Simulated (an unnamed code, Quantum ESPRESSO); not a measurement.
# 1T-HfTe2, 1 layer: the energy at a withheld member of a series

**Set-up.** Quantum ESPRESSO 7.5, PBE, GBRV ultrasoft. Cell and atoms are first relaxed; each strained cell is then held and the atoms relax in it. A periodic run with 15 Å of vacuum in the starting cell gives the vacuum levels, and bands follow along a path. The series steps biaxial strain. Energies count from the lowest.

| biaxial strain | energy (eV) |
| --- | --- |
| -4 % | 0.0692 |
| -3 % | 0.0359 |
| -2 % | 0.0153 |
| -1 % | 0.0043 |
| 0 % | 0.0000 |
| 1 % | 0.0047 |
| 2 % | 0.0195 |
| 3 % | 0.0428 |

**Question.** What is the energy at 4 %?

**Worked estimate.** The rows at 2 % and 3 % give a slope of (0.0428 − (0.0195))/(3 − (2)) = 0.0233, so a straight line gives 0.0661 eV. A parabola through these and the row at 1 % gives 0.0746 eV.

**The withheld run.** 0.0738 eV. The line misses by −0.0077 and the parabola by +0.0008 eV. The parabola does better.

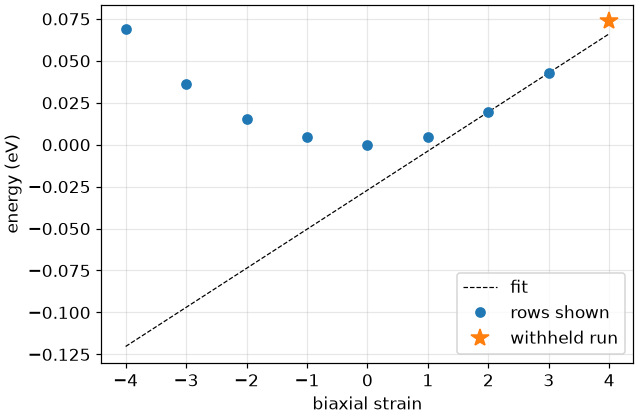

The rows shown, the fit and the withheld run.

Caveats: Semilocal gaps are too small; the 1×1 cell can't ripple over many cells under compression as a free sheet would. No spin-orbit coupling.

Measured cost of this study's runs, whether or not they are used above (PBE, HfTe2, 3 atoms), all on 4 MPI ranks of Arm Neoverse V1, shared host:

| program | run | k-mesh | cutoff | runs | wall time |
| --- | --- | --- | --- | --- | --- |
| Quantum ESPRESSO's pw.x | relaxation of atoms | 12×12×1 | 50 Ry | 9 | 73 s to 2.7 min each |
| Quantum ESPRESSO's pw.x | SCF | 12×12×1 | 40 Ry | 9 | 19 to 26 s each |
| Quantum ESPRESSO's pp.x | post-processing | – | – | 9 | 1.1 to 1.2 s each |
| Quantum ESPRESSO's pw.x | bands at fixed density | – | 40 Ry | 9 | 17 to 20 s each |

Each time is that of one step. Some steps read the files of earlier runs, which need not all be listed here.
